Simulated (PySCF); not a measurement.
**Frequency calculation, with input and output: CH$_{5}$B**

CH$_{5}$B, computed with RKS PBE0-D4/def2-TZVP, density fitting (PySCF 2.14.0).

The geometry comes from this level: PBE0-D4/def2-TZVP.

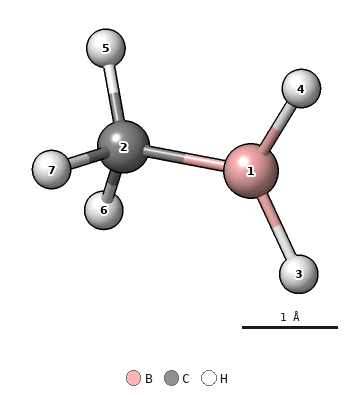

The structure (ball-and-stick view, seen at a tilt; atoms are numbered from 1 in the order of the input). Bond lengths as drawn: B–C 1.55 Å, B–H 1.20 Å and C–H 1.09 to 1.11 Å.

### The input
```python
import json, numpy as np
from pyscf import gto, scf, dft, mp, cc
EV, BOHR = 27.211386245988, 0.529177210903
mol = gto.M(atom="""
B 0.666256 0.740332 -0.079490
C -0.873730 0.747363 -0.238442
H 1.176914 0.966867 0.981023
H 1.382455 0.574506 -1.026313
H -1.256668 0.172631 -1.083602
H -1.435665 0.513405 0.667516
H -1.101508 1.804236 -0.467275
""", basis="def2-tzvp", charge=0, spin=0, max_memory=8670, verbose=0)
def mean_field(mol, dm=None):
    mf = dft.RKS(mol, xc="pbe0").density_fit()
    mf.conv_tol = 1e-9; mf.grids.level = 4
    mf.kernel(dm0=dm)
    if not mf.converged: mf = mf.newton().run(mf.mo_coeff, mf.mo_occ)
    assert mf.converged
    return mf
def d4(mol):
    from pyscf.dispersion.dftd4 import DFTD4Dispersion
    real = gto.M(atom=[(mol.atom_pure_symbol(i), mol.atom_coord(i)) for i in range(7)], unit='B', charge=mol.charge, spin=None, basis='def2-svp', verbose=0)
    r = DFTD4Dispersion(real, xc="pbe0", atm=True).get_dispersion(grad=True); return r["energy"], r["gradient"]
def energy_and_gradient(mol, dm=None):
    mf = mean_field(mol, dm); e, g = d4(mol)
    return mf, (mf.e_tot + e) * EV, (mf.nuc_grad_method().kernel()[:7] + g) * EV / BOHR
out = {}
from pyscf.hessian import thermo
mf = mean_field(mol); n = mol.natm; h = mf.Hessian().kernel(); x0 = mol.atom_coords()
for i in range(n):
    for a in range(3):
        g = []
        for s in (1, -1):
            x = x0.copy(); x[i, a] += s * 0.005; g.append(d4(mol.set_geom_(x, unit='B', inplace=False))[1])
        h[i, :, a, :] += (g[0] - g[1]) / 0.01
for i in range(n): h[i, i] -= h[i].sum(0)  # translational sum rule: the analytic Hessian lacks the grid's response
w = thermo.harmonic_analysis(mol, h, imaginary_freq=False)['freq_wavenumber']; r = w[w > 0] * 1.239842e-4; T = [298.15, 498.15, 698.15, 898.15]
print("Vibrations: " + " ".join(f"{a:.2f}" for a in w) + f" cm⁻¹, zero-point energy {r.sum() / 2:.6f} eV")
A = [r.sum() / 2 + 8.617333e-5 * t * np.log(1 - np.exp(-r / 8.617333e-5 / t)).sum() for t in T]
out.update(energy=(mf.e_tot + d4(mol)[0]) * EV, converged=True, hessian=(h.transpose(0, 2, 1, 3).reshape(3 * n, -1) * EV / BOHR**2).round(5).tolist(), temperatures=T, free_energy=A)
out['s2'] = mf.spin_square()[0]; out['nelec'] = mol.nelec
print(f"Total energy {out['energy']:.6f} eV, <S^2> {out['s2']:.4f}")
json.dump(out, open("out.json", "w"), default=float)
```

Run on 4 threads of AMD EPYC, 31 GiB of memory available, shared host.

Launched with:
```bash
OMP_NUM_THREADS=4 python run.py
```

### Log
```
Vibrations: 172.85 541.87 679.75 984.36 1058.98 1079.61 1240.33 1316.99 1417.67 1466.95 2568.65 2642.21 2986.21 3092.15 3145.18 cm⁻¹, zero-point energy 1.512220 eV
Total energy -1792.375260 eV, <S^2> 0.0000
```

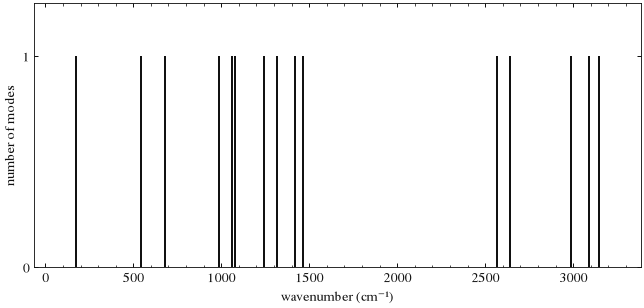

Harmonic vibrational wavenumbers from the force constants; neighbouring modes closer than 14 cm⁻¹ are counted in one stick. 15 modes from 173 to 3145 cm⁻¹, none imaginary.

### Key numbers

- outcome: converged
- total energy: −1792.3753 eV
- wall time: 33 s (CPU time 2 min)
- peak memory: 1.2 GiB
